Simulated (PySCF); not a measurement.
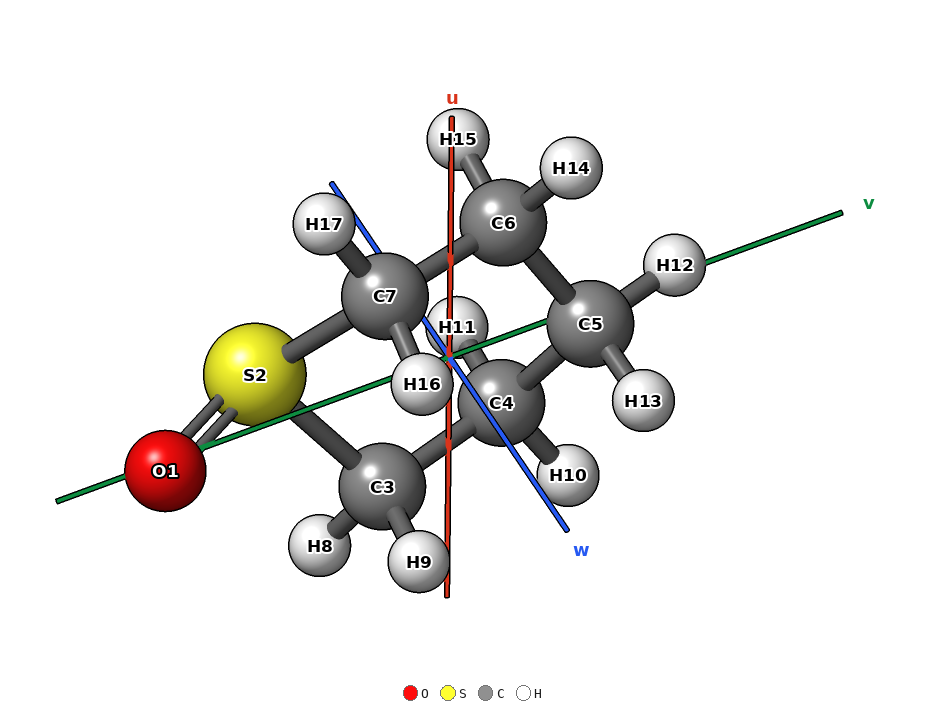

The lines u, v and w are the principal axes of the static dipole polarisability. Computed geometry: PBE0-D3(BJ)/def2-SVP optimisation. No frequency run is at hand to confirm it as a minimum. Method: PBE0/def2-SVPD (PySCF 2.14.0).

Question: Along which axis is the molecule most polarisable, and along which least?

Answer: Most along v (close to the long direction O1···C5), least along w.

Question: Give the three principal values.

Answer: u 84.1, v 93.6, w 69.8 bohr³; mean 82.5, anisotropy 20.7 bohr³.

The TDDFT PBE0/def2-SVPD run behind this (17 atoms in its input) took 44 s on one thread of Intel Xeon Platinum 8488C, with a peak memory of 0.99 GiB. The host was shared with other jobs, which can slow a run.
